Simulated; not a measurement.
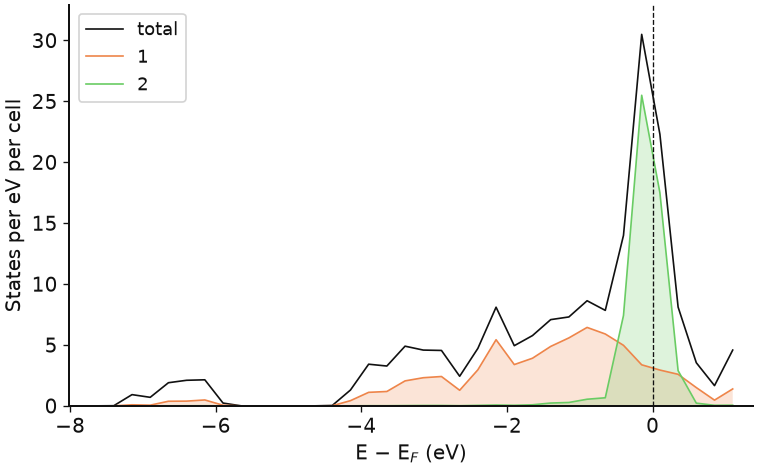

Density of states. Energies are counted from the Fermi level. The partial curves are projected on Löwdin-orthogonalised atomic shells.

Structure: TbSi2Ru2 (slab), 5 atoms in the cell.

Computed with an electronic-structure code: DFT with PBE, PAW plane waves, no spin polarisation, 5×4×1 k mesh, 420 eV cutoff, Gaussian smearing of 0.015 eV.

Question: The numbered curves are projections. Which is which? The candidates: Ru 4d, Tb 4f.

Answer: 1 is Ru 4d; 2 is Tb 4f.

Question: What is the density of states at the Fermi level?

Answer: It is a metal. The density of states at the Fermi level isn't well fixed here: it changes fast, and within 0.3 eV it runs from 11 to 30 per eV and cell.

The open f shell carries no moment in this run, so this isn't likely the ground state. This magnetic state lies 1081 meV an atom above the lowest one found. The atoms aren't at rest in this cell (largest force 1.9 eV/Å), so the relaxed material can differ. Spin-orbit coupling is left out, which matters for Tb.

Timing: the run behind this (5 atoms in its input) needed 1.8 min (wall time) on one thread (processor not recorded). The program was a development build.
